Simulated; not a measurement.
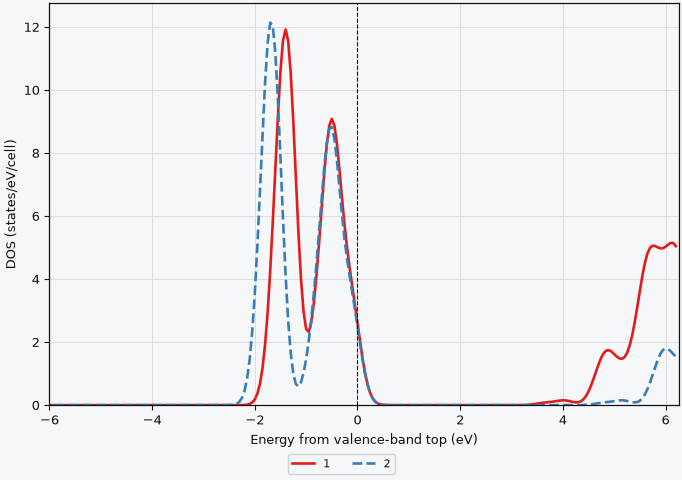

Total densities of states of Rb2ICl, space group R-3m, 4 atoms in the cell, by two methods on the same cell. The curves are built from the levels of the k mesh with Gaussians 0.4 eV wide, which also blur the band edges. Each is counted from its own valence-band top.

Q: Which curve is which? The methods: HSE06, PBEsol.

A: 1 is PBEsol; 2 is HSE06. PBEsol gives a gap of 3.66 eV and HSE06 gives a gap of 4.79 eV.

Settings. PBEsol: DFT, PBEsol, plane waves, PAW, no spin polarisation, 4×4×4 k mesh, 420 eV cutoff. HSE06: DFT, HSE06, plane waves, PAW, no spin polarisation, 4×4×4 k mesh, 420 eV cutoff.

Spin-orbit coupling is left out, which matters for I.

Wall times with 4 atoms in the input: PBEsol single point, 2.9 s; HSE06 single point, 71 s. They ran on 4 threads of Arm Neoverse N1. Each time covers all that its run computed. The hosts were shared, and the program was a development build.
